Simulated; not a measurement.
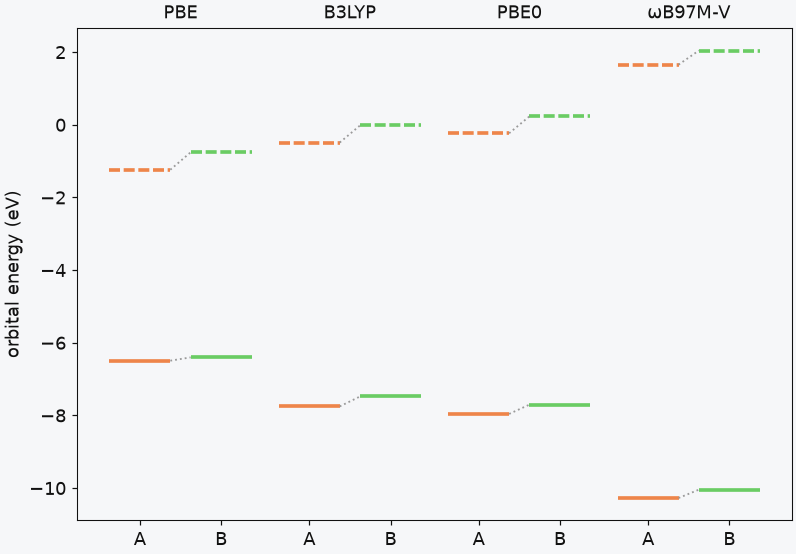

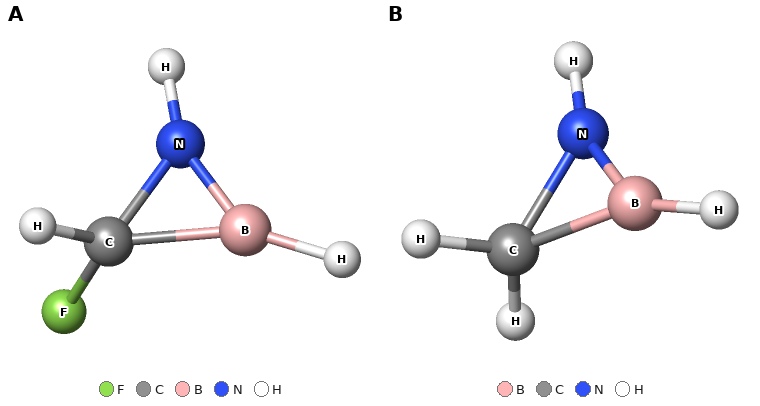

One change: A, CH₃BFN (SMILES F[C@H]1BN1), becomes B, CH₄BN (SMILES B1CN1). F on C is replaced by H. HOMO (solid) and LUMO (dashed) computed in def2-TZVPP at PBE0-D4/def2-TZVP geometries, both minima by their frequencies, gas phase. Empty levels above zero depend strongly on the basis.

Question: What does the change do to HOMO and LUMO?

Answer: PBE: the HOMO rises by 0.09 eV, the LUMO rises by 0.48 eV, and the separation goes from 5.26 to 5.65 eV. B3LYP: the HOMO rises by 0.27 eV, the LUMO rises by 0.47 eV, and the separation goes from 7.26 to 7.46 eV. PBE0: the HOMO rises by 0.26 eV, the LUMO rises by 0.47 eV, and the separation goes from 7.73 to 7.94 eV. ωB97M-V: the HOMO rises by 0.23 eV, the LUMO rises by 0.39 eV, and the separation goes from 11.93 to 12.09 eV.

Question: Do the functionals agree on the effect?

Answer: They agree on the direction for both levels; the HOMO shift lies between 0.09 and 0.27 eV and the LUMO shift between 0.39 and 0.48 eV, while the separations themselves differ by up to 6.7 eV between functionals.
